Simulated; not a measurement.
# Y3As: a trial structure relaxed

Where does this trial cell of Y3As go when cell and atoms are let free?

Program: an electronic-structure code. Level of theory: DFT PBE, scalar-relativistic, plane waves, PAW. These are calculated values, not measurements.

2 further runs of the same task are left out: 1 that didn't finish, 1 set aside as unsound or not needed.

## 1. The starting structure

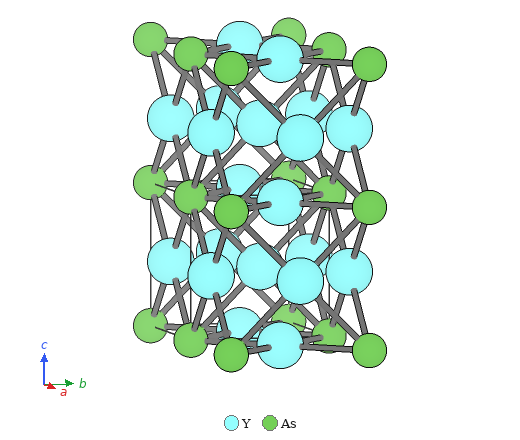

Start, viewed slightly off an axis; yttrium light teal, arsenic green. 2×1×2 cells are drawn. Atoms on the faces are drawn again on the opposite ones.

Coordinates:

```xyz
4
Lattice="4.3212 0.0000 0.0000 0.0000 4.3212 0.0000 0.0000 0.0000 4.3212" Properties=species:S:1:pos:R:3 pbc="T T T"
Y     0.0000    2.1606    2.1606
Y     2.1606    0.0000    2.1606
Y     2.1606    2.1606    0.0000
As    0.0000    0.0000    0.0000
```

A structure generator made this guess: species swapped into a database cell of NdTl3 (Pm-3m, No. 221), with As on the Nd sites and Y on the Tl sites. Its size is a rough estimate.

## 2. Probe: one point on a coarse mesh

The input, input.yaml:

```yaml
crystal:
  lattice:
    - [4.32124005, 0.0, 0.0]
    - [0.0, 4.32124005, 0.0]
    - [0.0, 0.0, 4.32124005]
  atoms:
    - { symbol: "Y", position: [0.0, 0.5, 0.5] }
    - { symbol: "Y", position: [0.5, 0.0, 0.5] }
    - { symbol: "Y", position: [0.5, 0.5, 0.0] }
    - { symbol: As, position: [0.0, 0.0, 0.0] }
basis:
  ecutwfc: 420
kpoints:
  mp_grid: { grid: [4, 4, 4] }
hamiltonian:
  xc: pbe
scf:
  occupations: { method: gaussian, width: 0.1 }
  lower_state_search: "off"
output:
  forces: true
  stress: true
  eigenvalues: true
```

Run with:

```sh
$ dft run input.yaml --threads 1 --pin off --max-ram 2048MiB --backend cpu --events-out ev --progress --plain --runs-dir out
```

The program printed (excerpt; [...] marks lines left out):

```text
[...]
SCF converged after 7 iterations
Free energy (F): -16402.621533 eV
[...]
E sigma→0 (E₀):  -16402.603623 eV
Entropy (-TS):   -0.035821 eV (-8.955 meV/atom)
Fermi energy:    15.316883 eV
[...]
--- Forces (eV/Å), atoms counted from 1 ---
  atom   1  Y      0.00000000    -0.00000000    -0.00000000
  atom   2  Y     -0.00000000    -0.00000000    -0.00000000
  atom   3  Y     -0.00000000    -0.00000000    -0.00000000
  atom   4  As    -0.00000000     0.00000000     0.00000000
[...]
--- Stress (GPa, compression-positive) ---
       19.442543       0.000000       0.000000
        0.000000      19.442543       0.000000
        0.000000       0.000000      19.442543
  P = ⅓ Tr σ = 19.4425 GPa (194.425 kbar)
--- Band table (eV; the first three rows and the last of 10) ---
[...]
```

Wall time 1.3 s (1 thread of Arm Neoverse V2, shared host); peak memory 0.32 GiB.

The probe gives pressure 19.4 GPa, largest force 0.00 eV/Å, gap on this mesh none (metal). A guess like this is first relaxed loosely on the coarse mesh.

## 3. Coarse relaxation

Changes to input.yaml since step 2:

```diff
@@ -23 +23,6 @@
   eigenvalues: true
+relax:
+  adjacent_minimum: "off"
+  f_tol: 0.04
+  max_steps: 70
+  cell: { stress_tol: 0.4 }
```

Run with:

```sh
$ dft run input.yaml --threads 1 --pin off --max-ram 2048MiB --backend cpu --events-out ev --progress --plain --runs-dir out
```

The program printed:

```text
Warning: RAYON_NUM_THREADS=1 ignored (pool sized by the plan → 1); use --threads N
Engine: dft, aarch64-unknown-linux-gnu
Pseudopotentials: kind: paw
Pseudopotential: Y, paw, valence charge 11, recommended cutoff 420 eV (normal), Y.paw
Pseudopotential: As, paw, valence charge 15, recommended cutoff 420 eV (normal), As.paw
Functional definition: PBE
  parameter kappa = 0.804
  parameter beta = 0.06672455060314922
  exchange = pbe_x(kappa = kappa, mu = beta*pi^2/3)
  correlation = pbe_c(beta = beta)
Crystal: 4 atoms, lattice volume = 80.691 Å³
Basis set: ecut = 420 eV, 1575 PW (Γ), exchange–correlation on 60×60×60 points (8 copies of the dense FFT grid, shifted against one another)
Bands: 29, of which v1, the nominal top of the filled ones, is band 24 counted from 1 (23 counted from 0)
Symmetry: 48 space group operations
Space group: Pm-3m (ITA 221), of the structure as read, at distance tolerance 4.3e-5 Å
k-points: 10 of 64
Non-local potential: Y, projectors of the file, l = 0: 3, l = 1: 2, l = 2: 2, l = 3: 1
Non-local potential: As, projectors of the file, l = 0: 2, l = 1: 2, l = 2: 3, l = 3: 1
PAW form: soft (Blöchl's): semilocal exchange-correlation on the pseudo side does not see the compensation charge
PAW one-centre angular grid: Y, 590 points (default); XC on 64 Gauss nodes
PAW one-centre angular grid: As, 590 points (default); XC on 64 Gauss nodes
Initial density: superposition of atomic densities (neutral atoms: chi_scale 0, normalization atom), corrected by the library's trained network
Initial wavefunctions: pseudopotential atomic-orbital guess
Functional: x = pbe(κ = 0.804, μ = 0.2195149727645171), c = pbe(β = 0.06672455060314922)
SCF iter   1: F=—  HF=-16402.627161 eV  |F-HF|=—  |Δ(HF+E_count)|=         —  Δρ=5.08e-3  dr2=1.76e-2  ethr=1.77e-3  ⟨swp⟩=5.1  Hψ=1068  notcnv=0
preconditioner: auto → Kerker (q_TF=auto, 2.502 Å⁻¹)  [metal: Δε(μ)=0.020 eV  Ē_g=15.639 eV  σ=0.100 eV  W_gap=0.11  n_scr=18 (ndim 8)  ℏωp=23.4 eV  f_vac=0.000  D(μ)=7.14/eV (n_scr^D=80)]
SCF iter   2: F=—  HF=-16402.622062 eV  |F-HF|=—  |Δ(HF+E_count)|=   5.10e-3  Δρ=3.20e-3  dr2=7.32e-3  ethr=3.67e-5  ⟨swp⟩=2.4  Hψ=452  notcnv=0
SCF iter   3: F=—  HF=-16402.621623 eV  |F-HF|=—  |Δ(HF+E_count)|=   4.39e-4  Δρ=4.64e-4  dr2=1.20e-4  ethr=1.52e-5  ⟨swp⟩=2.8  Hψ=499  notcnv=0
SCF iter   4: F=—  HF=-16402.621541 eV  |F-HF|=—  |Δ(HF+E_count)|=   8.28e-5  Δρ=2.66e-4  dr2=3.86e-5  ethr=2.50e-7  ⟨swp⟩=2.0  Hψ=473  notcnv=0
SCF iter   5: F=—  HF=-16402.621533 eV  |F-HF|=—  |Δ(HF+E_count)|=   7.82e-6  Δρ=6.88e-5  dr2=3.46e-6  ethr=8.05e-8  ⟨swp⟩=2.0  Hψ=326  notcnv=0
SCF iter   6: F=—  HF=-16402.621533 eV  |F-HF|=—  |Δ(HF+E_count)|=   2.14e-7  Δρ=1.97e-5  dr2=2.18e-7  ethr=7.20e-9  ⟨swp⟩=2.0  Hψ=325  notcnv=0
SCF iter   7: F=-16402.621533 eV  HF=-16402.621533 eV  |F-HF|=2.47e-10  |Δ(HF+E_count)|=   3.11e-8  Δρ=2.14e-6  dr2=3.16e-9  ethr=2.08e-10  ⟨swp⟩=6.3  Hψ=1021  notcnv=0
SCF 1 converged in 7 iterations: F = -16402.621533 eV  dr2 = 3.16e-9
relax step   1: F+E_penalty+E_count = -16402.62153314 eV  Δ(F+E_penalty+E_count) = +0.000e0 eV  max|allowed force component| = 1.867e-29 eV/Å  Δτ_max = 0.0000 Å  P = +19.443 GPa  Ω = 80.691 Å³  (7 SCF iters, dr2 threshold 1.00e-7 eV, accepted)
Crystal: 4 atoms, lattice volume = 93.077 Å³
Basis set: ecut = 420 eV, 1839 PW (Γ), exchange–correlation on 60×60×60 points (8 copies of the dense FFT grid, shifted against one another)
Initial density: handed on by an earlier stage of this run
Initial wavefunctions: those handed on with the density
iter 1 solved again at ethr=6.21e-4 eV; its pass at ethr=3.10e-3 eV (dr2=2.98e-1 eV) is discarded
SCF iter   1: F=—  HF=-16403.643305 eV  |F-HF|=—  |Δ(HF+E_count)|=         —  Δρ=1.02e-2  dr2=3.02e-1  ethr=6.21e-4  ⟨swp⟩=1.0  Hψ=1591  notcnv=0
preconditioner: auto → Kerker (q_TF=auto, 2.443 Å⁻¹)  [metal: Δε(μ)=0.085 eV  Ē_g=4.895 eV  σ=0.100 eV  W_gap=0.41  n_scr=26 (ndim 8)  ℏωp=14.4 eV  f_vac=0.000  D(μ)=8.52/eV (n_scr^D=92)]
SCF iter   2: F=—  HF=-16403.587361 eV  |F-HF|=—  |Δ(HF+E_count)|=   5.59e-2  Δρ=5.66e-3  dr2=1.04e-1  ethr=6.21e-4  ⟨swp⟩=2.0  Hψ=373  notcnv=0
SCF iter   3: F=—  HF=-16403.559440 eV  |F-HF|=—  |Δ(HF+E_count)|=   2.79e-2  Δρ=1.68e-3  dr2=6.14e-3  ethr=2.16e-4  ⟨swp⟩=2.0  Hψ=533  notcnv=0
SCF iter   4: F=—  HF=-16403.555635 eV  |F-HF|=—  |Δ(HF+E_count)|=   3.80e-3  Δρ=9.35e-4  dr2=9.96e-4  ethr=1.28e-5  ⟨swp⟩=2.0  Hψ=562  notcnv=0
SCF iter   5: F=—  HF=-16403.555415 eV  |F-HF|=—  |Δ(HF+E_count)|=   2.20e-4  Δρ=1.63e-4  dr2=3.49e-5  ethr=2.07e-6  ⟨swp⟩=2.0  Hψ=492  notcnv=0
SCF iter   6: F=—  HF=-16403.555505 eV  |F-HF|=—  |Δ(HF+E_count)|=   9.02e-5  Δρ=3.23e-5  dr2=1.54e-6  ethr=7.26e-8  ⟨swp⟩=2.0  Hψ=503  notcnv=0
SCF iter   7: F=-16403.555505 eV  HF=-16403.555505 eV  |F-HF|=1.48e-8  |Δ(HF+E_count)|=   3.64e-7  Δρ=5.62e-6  dr2=3.06e-8  ethr=8.33e-10  ⟨swp⟩=7.6  Hψ=1345  notcnv=0
SCF 2 converged in 7 iterations: F = -16403.555505 eV  dr2 = 3.06e-8
relax step   2: F+E_penalty+E_count = -16403.55550503 eV  Δ(F+E_penalty+E_count) = -9.340e-1 eV  max|allowed force component| = 8.135e-30 eV/Å  Δτ_max = 0.0000 Å  P = +5.846 GPa  Ω = 93.077 Å³  energy of the carried Pulay correction = -7.979e-4 eV  (7 SCF iters, dr2 threshold 4.00e-7 eV, accepted)
Crystal: 4 atoms, lattice volume = 99.639 Å³
Basis set: ecut = 420 eV, 1935 PW (Γ), exchange–correlation on 60×60×60 points (8 copies of the dense FFT grid, shifted against one another)
iter 1 solved again at ethr=1.65e-4 eV; its pass at ethr=3.10e-3 eV (dr2=7.94e-2 eV) is discarded
SCF iter   1: F=—  HF=-16403.718149 eV  |F-HF|=—  |Δ(HF+E_count)|=         —  Δρ=4.79e-3  dr2=8.04e-2  ethr=1.65e-4  ⟨swp⟩=1.9  Hψ=1545  notcnv=0
preconditioner: auto → Kerker (q_TF=auto, 2.416 Å⁻¹)  [metal: Δε(μ)=0.071 eV  Ē_g=4.628 eV  σ=0.100 eV  W_gap=0.36  n_scr=26 (ndim 8)  ℏωp=13.9 eV  f_vac=0.000  D(μ)=8.81/eV (n_scr^D=92)]
SCF iter   2: F=—  HF=-16403.703750 eV  |F-HF|=—  |Δ(HF+E_count)|=   1.44e-2  Δρ=2.62e-3  dr2=2.72e-2  ethr=1.65e-4  ⟨swp⟩=2.0  Hψ=325  notcnv=0
SCF iter   3: F=—  HF=-16403.696875 eV  |F-HF|=—  |Δ(HF+E_count)|=   6.87e-3  Δρ=8.43e-4  dr2=1.77e-3  ethr=5.67e-5  ⟨swp⟩=2.0  Hψ=502  notcnv=0
SCF iter   4: F=—  HF=-16403.695721 eV  |F-HF|=—  |Δ(HF+E_count)|=   1.15e-3  Δρ=4.85e-4  dr2=3.14e-4  ethr=3.70e-6  ⟨swp⟩=2.0  Hψ=508  notcnv=0
SCF iter   5: F=—  HF=-16403.695876 eV  |F-HF|=—  |Δ(HF+E_count)|=   1.55e-4  Δρ=1.01e-4  dr2=1.12e-5  ethr=6.54e-7  ⟨swp⟩=2.1  Hψ=512  notcnv=0
SCF iter   6: F=—  HF=-16403.695864 eV  |F-HF|=—  |Δ(HF+E_count)|=   1.22e-5  Δρ=1.62e-5  dr2=4.46e-7  ethr=2.34e-8  ⟨swp⟩=3.0  Hψ=561  notcnv=0
SCF iter   7: F=-16403.695864 eV  HF=-16403.695864 eV  |F-HF|=3.62e-9  |Δ(HF+E_count)|=   1.37e-7  Δρ=2.82e-6  dr2=8.37e-9  ethr=8.33e-10  ⟨swp⟩=6.2  Hψ=1226  notcnv=0
SCF 3 converged in 7 iterations: F = -16403.695864 eV  dr2 = 8.37e-9
relax step   3: F+E_penalty+E_count = -16403.69586380 eV  Δ(F+E_penalty+E_count) = -1.404e-1 eV  max|allowed force component| = 5.276e-30 eV/Å  Δτ_max = 0.0000 Å  P = +1.269 GPa  Ω = 99.639 Å³  energy of the carried Pulay correction = -1.177e-3 eV  (7 SCF iters, dr2 threshold 4.00e-7 eV, accepted)
Crystal: 4 atoms, lattice volume = 102.233 Å³
Basis set: ecut = 420 eV, 2007 PW (Γ), exchange–correlation on 60×60×60 points (8 copies of the dense FFT grid, shifted against one another)
iter 1 solved again at ethr=2.34e-5 eV; its pass at ethr=3.10e-3 eV (dr2=1.12e-2 eV) is discarded
SCF iter   1: F=—  HF=-16403.707227 eV  |F-HF|=—  |Δ(HF+E_count)|=         —  Δρ=1.77e-3  dr2=1.15e-2  ethr=2.34e-5  ⟨swp⟩=1.9  Hψ=1414  notcnv=0
preconditioner: auto → Kerker (q_TF=auto, 2.405 Å⁻¹)  [metal: Δε(μ)=0.059 eV  Ē_g=4.510 eV  σ=0.100 eV  W_gap=0.30  n_scr=26 (ndim 8)  ℏωp=13.7 eV  f_vac=0.000  D(μ)=8.86/eV (n_scr^D=92)]
SCF iter   2: F=—  HF=-16403.705200 eV  |F-HF|=—  |Δ(HF+E_count)|=   2.03e-3  Δρ=9.62e-4  dr2=3.83e-3  ethr=2.34e-5  ⟨swp⟩=2.0  Hψ=320  notcnv=0
SCF iter   3: F=—  HF=-16403.704338 eV  |F-HF|=—  |Δ(HF+E_count)|=   8.62e-4  Δρ=3.58e-4  dr2=3.24e-4  ethr=7.98e-6  ⟨swp⟩=2.0  Hψ=502  notcnv=0
SCF iter   4: F=—  HF=-16403.704069 eV  |F-HF|=—  |Δ(HF+E_count)|=   2.69e-4  Δρ=2.05e-4  dr2=5.15e-5  ethr=6.74e-7  ⟨swp⟩=2.0  Hψ=510  notcnv=0
SCF iter   5: F=—  HF=-16403.704325 eV  |F-HF|=—  |Δ(HF+E_count)|=   2.56e-4  Δρ=5.99e-5  dr2=3.31e-6  ethr=1.07e-7  ⟨swp⟩=2.1  Hψ=515  notcnv=0
SCF iter   6: F=—  HF=-16403.704317 eV  |F-HF|=—  |Δ(HF+E_count)|=   7.76e-6  Δρ=1.24e-5  dr2=2.04e-7  ethr=8.33e-10  ⟨swp⟩=4.2  Hψ=1507  notcnv=0
SCF iter   7: F=-16403.704317 eV  HF=-16403.704317 eV  |F-HF|=6.26e-10  |Δ(HF+E_count)|=   2.72e-7  Δρ=1.58e-6  dr2=2.81e-9  ethr=4.25e-10  ⟨swp⟩=4.4  Hψ=1031  notcnv=0
SCF 4 converged in 7 iterations: F = -16403.704317 eV  dr2 = 2.81e-9
relax step   4: F+E_penalty+E_count = -16403.70431670 eV  Δ(F+E_penalty+E_count) = -8.453e-3 eV  max|allowed force component| = 5.604e-30 eV/Å  Δτ_max = 0.0000 Å  P = -0.179 GPa  Ω = 102.233 Å³  energy of the carried Pulay correction = -1.319e-3 eV  (7 SCF iters, dr2 threshold 4.00e-7 eV, accepted)
Basis set: ecut = 420 eV, 2007 PW (Γ), exchange–correlation on 64×64×64 points (8 copies of the dense FFT grid, shifted against one another)
Initial wavefunctions: pseudopotential atomic-orbital guess (no wavefunctions were taken with the density)
iter 1 solved again at ethr=3.59e-8 eV; its pass at ethr=3.10e-3 eV (dr2=1.72e-5 eV) is discarded
SCF iter   1: F=—  HF=-16403.707211 eV  |F-HF|=—  |Δ(HF+E_count)|=         —  Δρ=1.69e-4  dr2=2.88e-6  ethr=3.59e-8  ⟨swp⟩=3.4  Hψ=1987  notcnv=0
preconditioner: auto → Kerker (q_TF=auto, 2.405 Å⁻¹)  [metal: Δε(μ)=0.021 eV  Ē_g=4.523 eV  σ=0.100 eV  W_gap=0.12  n_scr=26 (ndim 8)  ℏωp=13.7 eV  f_vac=0.000  D(μ)=8.73/eV (n_scr^D=92)]
SCF iter   2: F=—  HF=-16403.707242 eV  |F-HF|=—  |Δ(HF+E_count)|=   3.03e-5  Δρ=9.00e-5  dr2=7.54e-7  ethr=6.00e-9  ⟨swp⟩=2.0  Hψ=480  notcnv=0
SCF iter   3: F=—  HF=-16403.707254 eV  |F-HF|=—  |Δ(HF+E_count)|=   1.27e-5  Δρ=2.04e-5  dr2=4.97e-8  ethr=1.57e-9  ⟨swp⟩=2.2  Hψ=403  notcnv=0
SCF iter   4: F=-16403.707255 eV  HF=-16403.707255 eV  |F-HF|=5.94e-9  |Δ(HF+E_count)|=   5.53e-7  Δρ=2.05e-6  dr2=1.55e-9  ethr=5.33e-12  ⟨swp⟩=3.2  Hψ=1153  notcnv=0
SCF 5 converged in 4 iterations: F = -16403.707255 eV  dr2 = 1.55e-9
relax step   5: F+E_penalty+E_count = -16403.70725481 eV  Δ(F+E_penalty+E_count) = -2.938e-3 eV  max|allowed force component| = 1.060e-29 eV/Å  Δτ_max = 0.0000 Å  P = -0.129 GPa  Ω = 102.233 Å³  stress off target by 1.29e-1 GPa  SCF on the basis re-selected at this cell (its energy is not comparable with the rows above)  (4 SCF iters)
basis re-selected at this cell: Δ(F+E_penalty+E_count) = -2.938e-3 eV, ΔP = +0.050 GPa vs the last step (what re-selecting the basis moved, of the pressure what is left beyond the Pulay correction that the steps carried, after the strain that the cell walked since its last selection, with what the two solves' SCF thresholds leave and, on support functions, any second-order correction that the steps lacked; it is no measure of the basis error at this ecutwfc). The dense FFT grid was sized anew with the basis: this SCF ran on 32×32×32 points, the steps before it on 30×30×30, so part of this shift can come from that change (see relax.cell in the input reference). This SCF's stress stands 1.29e-1 GPa from its target on what of the cell is left free (relax.cell.stress_tol is 4.00e-1 GPa) and its largest allowed force component is 1.06e-29 eV/Å (relax.f_tol is 4.00e-2 eV/Å): within both
SCF converged after 4 iterations
Free energy (F): -16403.707255 eV
Harris-Foulkes:  -16403.707255 eV  (|F-HF|=5.94e-9)
Internal energy: -16403.663584 eV  (E = F + TS)
E sigma→0 (E₀):  -16403.685419 eV
Entropy (-TS):   -0.043671 eV (-10.918 meV/atom)
Fermi energy:    11.855580 eV
--- Per-component energies (eV) ---
  E_band       = -497.030195
  E_kinetic    = 1024.950209
  E_local      = -3382.540672  (includes V_loc(G=0)·N_el)
  E_nonlocal   = -517.986987
  E_hartree    = 1494.361997
  E_xc         = -601.379052
  E_vxc        = -679.691844  (∫ρ·V_xc dr)
  E_paw        = -10313.042451  (= ΣΔE_a)
  E_vpaw       = 69.514687  (= ΣTr[D̂ρ^β])
  E_aug_tail   = 0.000017  (compensation charges beyond the density's cutoff)
  E_ewald      = -4108.026645
  E_smearing   = -0.043671  (= −TS)
  E_closure    = 0.000000  (closes the sum)
  Σ components = -16403.707255   (vs F -16403.707255, Δ=0.00e0)
--- Forces (eV/Å), atoms counted from 1 ---
  atom   1  Y      0.00000000    -0.00000000     0.00000000
  atom   2  Y      0.00000000     0.00000000     0.00000000
  atom   3  Y     -0.00000000    -0.00000000     0.00000000
  atom   4  As    -0.00000000     0.00000000     0.00000000
  max |Σ_I F_I| component: 1.65e-29 eV/Å
--- Stress (GPa, compression-positive) ---
       -0.128766       0.000000       0.000000
        0.000000      -0.128766       0.000000
        0.000000       0.000000      -0.128766
  P = ⅓ Tr σ = -0.1288 GPa (-1.288 kbar)
--- Band table (eV; the first three rows and the last of 10) ---
  k-point 0: bands = ["-30.7665", "-30.5907", "-30.5907", "-23.9055", "-23.9055", "-23.9055", "-23.9043", "-23.9043", "-11.1384", "-11.1384", "-11.1384", "-10.6897", "-10.6897", "-10.6897", "-10.3274", "-10.3274", "-10.3274", "0.7058", "8.4207", "9.9401", "9.9401", "9.9401", "10.3226", "10.3226", "10.9686", "10.9686", "10.9686", "12.1478", "14.7618"]
  k-point 1: bands = ["-30.7442", "-30.6132", "-30.5904", "-23.9055", "-23.9055", "-23.9055", "-23.9044", "-23.9042", "-11.0748", "-11.0748", "-11.0482", "-10.7164", "-10.7164", "-10.7006", "-10.4562", "-10.3705", "-10.3705", "0.9029", "7.8809", "9.3049", "9.4019", "9.4019", "10.9134", "11.2122", "11.5095", "11.8577", "11.8577", "13.3344", "14.1162"]
  k-point 2: bands = ["-30.7080", "-30.6495", "-30.5901", "-23.9056", "-23.9056", "-23.9055", "-23.9044", "-23.9042", "-10.9832", "-10.9832", "-10.8815", "-10.7719", "-10.7719", "-10.7114", "-10.6611", "-10.4127", "-10.4127", "1.1218", "7.0735", "9.0890", "9.0890", "10.0643", "11.5652", "11.8362", "12.4906", "12.9802", "12.9802", "13.1488", "13.4278"]
  k-point 9: bands = ["-30.6480", "-30.6480", "-30.6480", "-23.9054", "-23.9054", "-23.9054", "-23.9041", "-23.9041", "-11.3353", "-11.1336", "-11.1336", "-11.1336", "-10.4271", "-10.4271", "-10.4271", "-10.2916", "-10.2916", "1.0817", "9.0394", "9.0394", "9.0394", "10.0612", "10.0612", "10.0612", "13.3143", "13.3368", "13.3368", "13.3368", "13.3420"]
--- Relaxed structure (4 steps of the walk, 4 accepted, 1 SCFs on fresh bases) ---
  F+E_penalty+E_count = -16403.70725481 eV   max|allowed force component| = 1.060e-29 eV/Å   (the final SCF, on the basis selected at the relaxed cell)
  cell:  # Å, volume = 102.2334 Å³
    - [4.675889758541555, -1.6400497182672555e-33, -2.4395112628904986e-33]
    - [-1.6400497182672555e-33, 4.675889758541555, 1.2839532962581572e-34]
    - [-2.4395112628904986e-33, 1.2839532962581572e-34, 4.675889758541555]
  atoms:
    - { symbol: Y, position: [-9.3509311923068e-40, 0.5, 0.5] }
    - { symbol: Y, position: [0.5, 1.13344620691075e-40, 0.5] }
    - { symbol: Y, position: [0.5, 0.5, -3.967061718000175e-40] }
    - { symbol: As, position: [3.031968622033962e-39, -1.1334462355435472e-40, 5.1005079002858514e-40] }
```

Run time: 7.5 s. Hardware: 1 thread of Arm Neoverse V2, shared host; peak memory 0.35 GiB.

Step by step:

| step | E - E(step 1) (eV/cell) | largest force component (eV/Å) | pressure (GPa) | volume (Å³) |
| --- | --- | --- | --- | --- |
| 1 | 0.0000 | 0.0000 | 19.44 | 80.69 |
| 2 | -0.9340 | 0.0000 | 5.85 | 93.08 |
| 3 | -1.0743 | 0.0000 | 1.27 | 99.64 |
| 4 | -1.0828 | 0.0000 | -0.18 | 102.23 |
| 5 | -1.0857 | 0.0000 | -0.13 | 102.23 |

Step 1 is the start. Step 5 repeats the geometry before it on a plane-wave basis chosen anew for that cell, so its energy need not be comparable with the rows above.

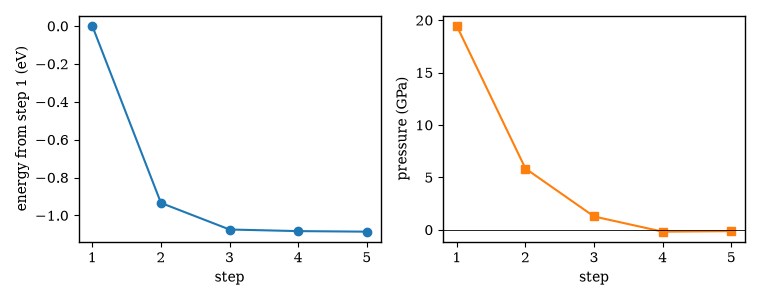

Energy and pressure along the relaxation.

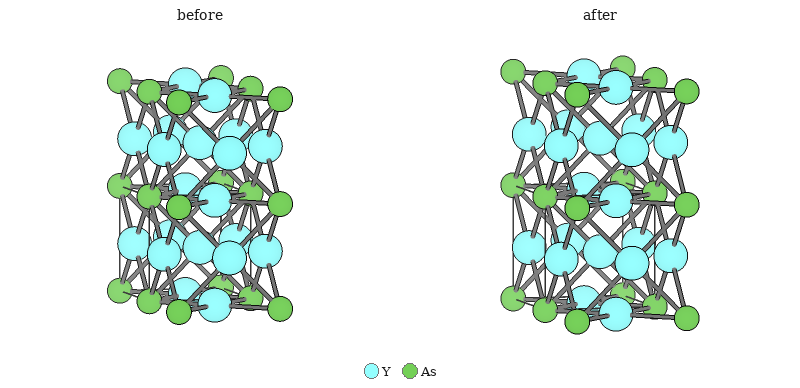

Before and after, at one scale.

|  | before | after | change |
| --- | --- | --- | --- |
| a (Å) | 4.321 | 4.676 | +8.2 % |
| b (Å) | 4.321 | 4.676 | +8.2 % |
| c (Å) | 4.321 | 4.676 | +8.2 % |
| volume (Å³/atom) | 20.17 | 25.56 | +26.7 % |
| shortest distance (Å) | 3.056 | 3.306 | +8.2 % |
| space group (0.01 Å) | Pm-3m | Pm-3m | same |

Forces and stress were held to the start's 48 operations: a distortion of lower symmetry was not tested.

(Part 1 of 2 ends here.)
